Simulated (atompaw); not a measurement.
Pseudopotential generation for Cr

Chromium (Cr, Z = 24), core [Ar], reference valence 3d5 4s1 4p0, valence charge 6. Computed at this level: PAW (atompaw) potential, PBEsol, scalar-relativistic, made with atompaw 4.2.0.5.

Input file:
```
Cr 24
GGA-PBESOL scalarrelativistic loggrid 1500 logderivrange -2 5 176
4 4 3 0 0 0
4 0 1
4 1 0
3 2 5
0 0 0
c
c
c
v
c
c
v
v
3
2.65 2.45 1.75 1.45
y
4.2
n
y
1.5
n
y
0.15
n
y
-0.05
n
custom rrkj gramschmidtortho sinc
bessel
2.00
2.00
2.65
2.65
2.65
1.85
1.95
```

The lines that ask for output files, and the closing END, are left off the end of the input.

Launched with:
```bash
atompaw < Cr.input > Cr.log
```

Log:
```
 Completed calculations for Cr (AE)

 Exchange-correlation type: GGA, Perdew-Burke-Ernzerhof modified (PBEsol)

 Radial integration grid is logarithmic
 r0 =   3.4351539E-04 h =   8.2443693E-03   n =      1500 rmax =   8.0000000E+01

 Scalar relativistic calculation

 AEatom converged in  38 iterations
   nz     =  24.00
   delta  =       3.128912376360E-17

 All Electron Orbital energies:
  n  l      occupancy      energy
  1  0      2.0000000E+00 -4.3175681E+02
  2  0      2.0000000E+00 -4.8974921E+01
  3  0      2.0000000E+00 -5.4221008E+00
  4  0      1.0000000E+00 -2.9517544E-01
  2  1      6.0000000E+00 -4.1180375E+01
  3  1      6.0000000E+00 -3.3322300E+00
  4  1      0.0000000E+00 -7.0146298E-02
  3  2      5.0000000E+00 -2.1527085E-01

 Total energy
   Total                    :    -2098.90584325397231

 ---
 Completed calculations for Cr (SC)

 Exchange-correlation type: GGA, Perdew-Burke-Ernzerhof modified (PBEsol)

 Radial integration grid is logarithmic
 r0 =   3.4351539E-04 h =   8.2443693E-03   n =      1500 rmax =   8.0000000E+01

 Scalar relativistic calculation

 SCatom converged in   1 iterations
   nz     =  24.00
   delta  =       5.457075025674E-17

 Valence Electron Orbital energies:
  n  l      occupancy      energy
   4  0      1.0000000E+00 -2.9517544E-01
   4  1      0.0000000E+00 -7.0146297E-02
   3  2      5.0000000E+00 -2.1527085E-01

 Total energy
   Total                    :    -2098.90584325332247
   Valence                  :     -106.97345545259151

 PAW parameters:
       lmax =            3
         rc =    2.6564140210048270
        irc =         1087
   rc_shape =    2.4664202725826319
    rc_vloc =    1.7589071199291104
    rc_core =    1.4550370874282961
   Vloc: truncated form - Vps(r)=A.sin(qr)/r for r<rc
   Projector type: RRKJ pseudization + Gram-Schmidt ortho.
   Sinc^2 compensation charge shape zeroed at   2.4664E+00

 Number of basis functions     7
 No.   n  nodes  l      Energy         Cp coeff         Occ
  1    4    3    0   -0.2951754E+00  0.1000000E+01  0.1000000E+01
  2  999    4    0    0.4200000E+01  0.1805860E+01  0.0000000E+00
  3    4    2    1   -0.7014630E-01  0.1000000E+01  0.0000000E+00
  4  999    3    1    0.1500000E+01  0.4817646E-01  0.0000000E+00
  5    3    0    2   -0.2152708E+00  0.1000000E+01  0.5000000E+01
  6  999    1    2    0.1500000E+00  0.4922676E+00  0.0000000E+00
  7  999    0    3   -0.5000000E-01  0.1000000E+01  0.0000000E+00

 Eigenvalues of overlap operator (in the basis of projectors):
    1        7.44023633E-03
    2        1.41958474E-01
    3        3.03486855E-01
    4        6.17950363E+00
    5        1.52847003E+01
    6        1.68213713E+01
    7        2.40372010E+02

 Orbital leakage outside PAW augmentation regions
   orb  is_core?  %out_of_sphere
   1 0    T           0.00
   2 0    T           0.00
   3 0    T           0.04
   4 0    F          68.35
   2 1    T           0.00
   3 1    T           0.21
   4 1    F          90.12
   3 2    F          11.67

 Summary of PAW energies
   Total valence energy     :   -106.97335355927689
   Smooth energy            :     -1.27524300415348
   One center               :   -105.69811055512341
   Smooth kinetic           :      7.50989236105493
   Vloc energy              :     -0.99439392945167
   Smooth exch-corr         :     -8.66470340174951
   One-center xc            :    -86.35633944696976
```

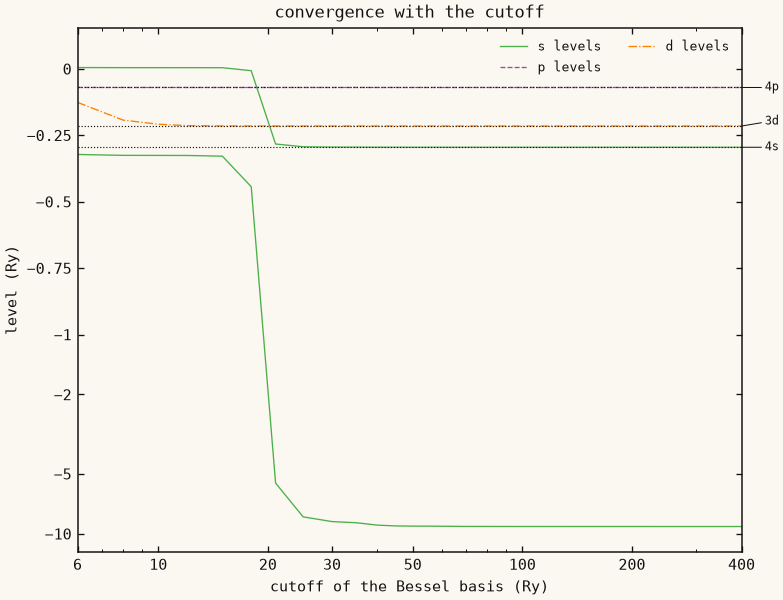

Fig. 1: The pseudo-atom Hamiltonian at the reference potential is diagonalised in spherical Bessel functions (20 bohr box) up to the cutoff. Curves: the lowest levels of each channel that holds a bound state. Dotted lines: the all-electron valence levels.

- Ghost states: ghost state below the valence levels: s at -125.1 eV. A ghost is a state of the pseudo-atom that lies below a valence level of its channel, or is bound in a channel without one, and matches no all-electron valence level; bound levels above the valence ones can be real empty states. In Ry: s -9.20.
- Onset of the ghost: the lowest s curve lies clearly below the lowest valence level of its channel from about 18 Ry on and ends at -9.20 Ry.
- All-electron valence levels: 4s: -0.30 Ry; 4p: -0.07 Ry; 3d: -0.22 Ry.

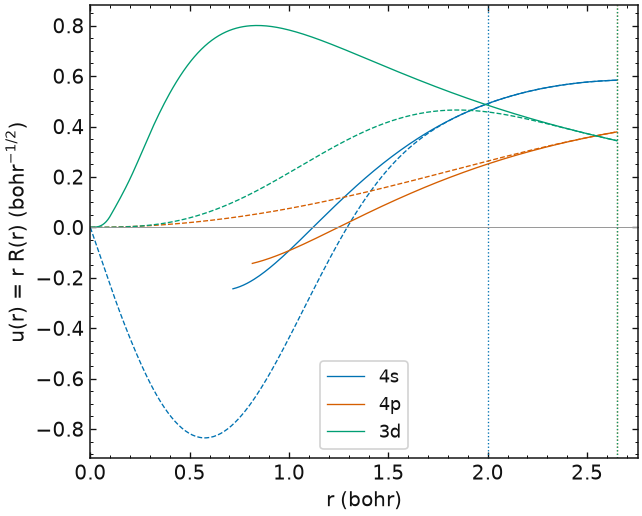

Fig. 2: Pseudo-waves (dashed) against the all-electron radial functions (solid). Dotted lines mark the matching radii. The innermost oscillations of some all-electron curves aren't drawn. Pseudo-waves: 4s has a node at about 1.3 bohr; 4p has no node; 3d has no node. The node in 4s is a flaw: the lowest valence state of a channel should be nodeless.

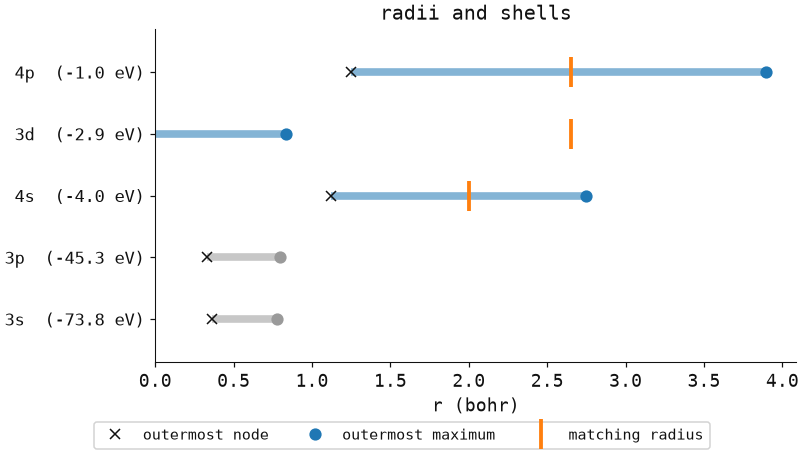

Fig. 3: Outer shells of the all-electron reference atom: each bar runs from the outermost node (or the nucleus) to the outermost maximum of u(r); the tick is the radius chosen for the pseudo-wave. Shells without a tick have no pseudo-wave of their own. Levels, nodes and maxima are from ld1.x, scalar-relativistic.

- Radii against the shells: 4s: 2.00 bohr, between node and maximum; 3d: 2.65 bohr, outside the maximum; 4p: 2.65 bohr, between node and maximum.

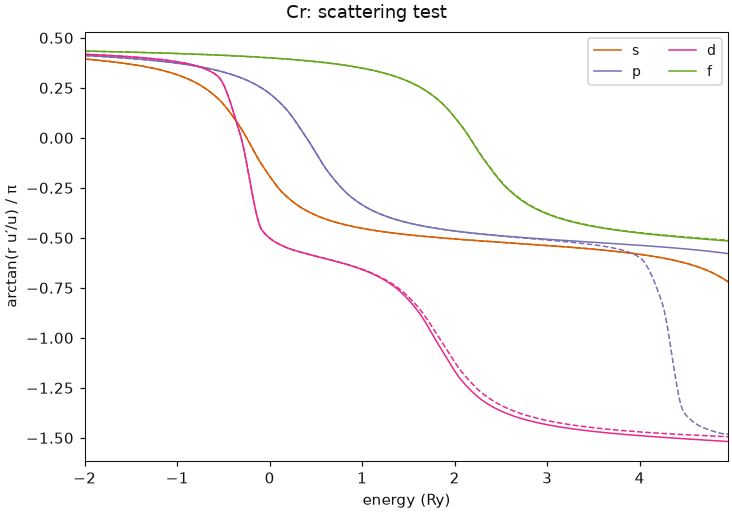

Fig. 4: Unwrapped phase arctan(r u′/u) in units of π against energy, all-electron (solid) and pseudo (dashed); the pseudo phase is matched to the all-electron one at the reference energy. Here u = r R(r).

- Range over which the phases agree within 0.05 rad: s: over the whole range drawn; p: up to about 3.6 Ry; d: up to about 1.5 Ry; f: over the whole range drawn.
- Ghost states: Going away from the reference energies, the phases part by more than π/2 in: p at about 4.3 Ry (above its reference energy, pseudo phase lower). Such a step is either a state that only one of the two atoms has or an ordinary level shifted in energy. The separate test gives: ghost state below the valence levels: s at -125.1 eV. The bound ghosts lie below the range of the plot.
- Poles, where the radial function vanishes at the test radius: s: all-electron at 1.9 Ry, pseudo at 1.8 Ry; p: all-electron at 2.8 Ry, pseudo at 2.7 Ry; d: all-electron at -0.0 and 4.3 Ry, pseudo at -0.0 Ry; f: all-electron at 4.5 Ry, pseudo at 4.6 Ry.

Results in brief:

- outcome: generated, with a ghost state
- cutoffs needed: 25 Ry and 30 Ry (the cutoffs, on a coarse ladder, from which the occupation-weighted sum of valence levels, in a spherical-Bessel basis at the reference potential, stays within 10 and 1 mRy of its value at 400 Ry); ghost states and empty shells don't enter this sum
- ghost test: ghost state below the valence levels: s at -125.1 eV (spherical-Bessel basis up to 400 Ry, 20 bohr box)
- lowest eigenvalue of the overlap operator S in a Bessel basis (separate test): 0.0065 (s channel)
- overlap eigenvalues printed by atompaw (projector basis): 0.00744, 0.142, 0.303, 6.18, 15.3, 16.8, 240
- share of each valence orbital outside the PAW sphere: 4s 68 %, 4p 90 %, 3d 12 %
- range over which the phases arctan(r u′/u) at the test radius agree within 0.05 rad (a looser test near the poles than one of phase shifts): s: over the whole range computed; p: up to about 3.6 Ry; d: up to about 1.5 Ry; f: over the whole range computed
- valence energy, all-electron and PAW: −106.9735 and −106.9734 Ry
- hardware: 1 CPU thread, shared host
- wall time: 6.2 s

Remarks:

The potential has a bound ghost state, so it can't be used as it stands. The overlap operator is close to singular, which makes the set fragile in plane-wave runs.
